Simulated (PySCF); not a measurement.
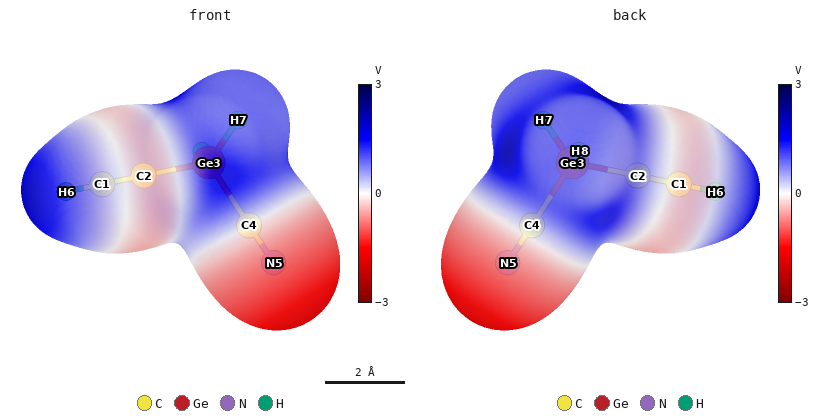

Figure. C₃H₃GeN (SMILES C#[C][GeH2][C]#N). The electrostatic potential painted on the density surface at 0.002 e/bohr³, seen from the front and from behind; the colour scale runs from red (negative) to blue (positive).

Geometry: GFN2-xTB.

Computed with CAM-B3LYP/def2-SVPD, SCF density, gas phase (PySCF).

```xyz
8

C     2.2678    0.2669   -0.3651
C     1.1498   -0.0768   -0.0830
Ge   -0.6147   -0.6017    0.3531
C    -1.7781    0.8088   -0.2118
N    -2.4826    1.6465   -0.5456
H     3.2492    0.5620   -0.6085
H    -0.7760   -0.7602    1.8322
H    -1.0064   -1.8362   -0.3957
```

Q: Where is the surface potential most negative and most positive?

A: The most negative region (about −1.8 V) lies over N5, the most positive (about +2.0 V) over Ge3. N5 is a likely acceptor of a hydrogen bond.

Q: How polar is the molecule by this calculation?

A: Its dipole moment is 3.94 D.

Cost: the TDDFT CAM-B3LYP/def2-SVPD run behind this (8 atoms in its input) took 40 s (wall time) on one thread of Intel Xeon at 2.7 GHz, with a peak memory of 0.59 GiB. The host was shared with other jobs, which can slow a run.
